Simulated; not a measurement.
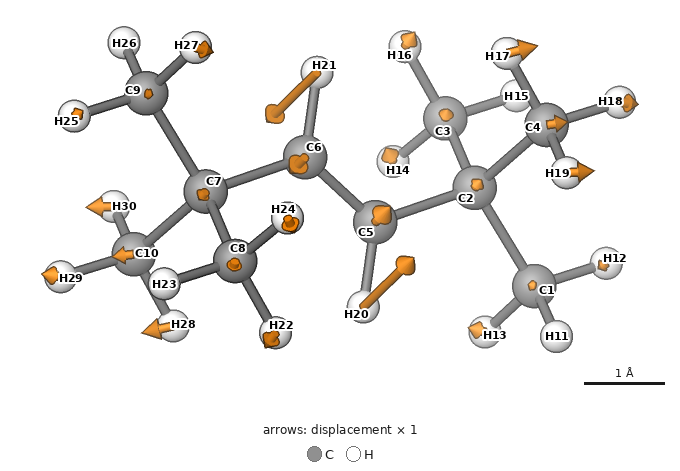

A relaxation of C10H20 (coarse preliminary run). The starting structure is drawn; orange arrows show the displacements, at their true length. The two geometries are superimposed by the best rigid fit.

A ball-and-stick model, seen at a tilt.

The start comes from a force field.

These are results of an electronic-structure code, RKS PBE-D4/def2-SVP, not measurements. Set-up: force threshold 0.03 eV/Å; at most 200 steps.

What did the optimiser do to the structure, and how much energy did it gain?

The largest moves after the best rigid fit, 1.43 Å, are those of H20 and H21. Largest moves by element: H 1.43 Å, C 0.43 Å. Near-neighbour distances that change, for instance: C5–H20 1.081 → 1.105 Å, C5–C6 1.323 → 1.346 Å, C10–H28 1.087 → 1.109 Å, C1–C2 1.531 → 1.545 Å. Among the angles between lasting bonds that change: C3–C2–C5 109.9° → 112.7°, C5–C6–C7 125.1° → 127.4°. Among other motions, groups turn about C6–C7 by about 60°, C2–C5 by about 60°. The energy falls by 0.389 eV in 13 accepted moves (14 points after the start). The largest force component goes from 0.75 to 0.0083 eV/Å. The line search rejected the trial step at point 12 of the run, counted from 0.

The run behind this (30 atoms in its input) took 38 s on one NVIDIA H100 GPU, with 4 threads of AMD EPYC 7R13. Command: `dft run in.yaml --threads 4 --pin off --events-out ev --progress --plain --max-ram 46080MiB --backend cuda --devices 0, --max-vram 37GiB`. The host and GPU were shared, so the time is rough. The program was a development build.
